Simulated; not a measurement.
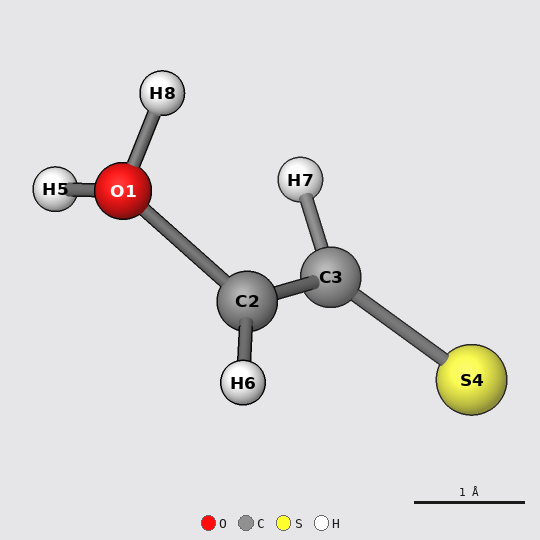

The view is orthographic, and the bar gives the scale. The computed structure is the end point of a PBE0-D4/def2-TZVP optimisation. No frequency run is at hand to confirm it as a minimum.

Reconstruct the coordinates (Å) as seen: x to the right, y up, z towards the viewer, origin at the mean of the atomic positions.

```xyz
8
C2H4OS
O   -1.08   0.53   0.68
C    0.05  -0.48   0.43
C    0.81  -0.26  -0.66
S    2.09  -1.19  -1.18
H   -1.70   0.55  -0.06
H    0.01  -1.22   1.21
H    0.53   0.63  -1.25
H   -0.72   1.42   0.82
```

Time and hardware: the PBE0-D4/def2-TZVP run behind this (8 atoms in its input) took 52 s of wall time on 2 threads of Arm Neoverse V2. The host was shared, and the program was a development build.
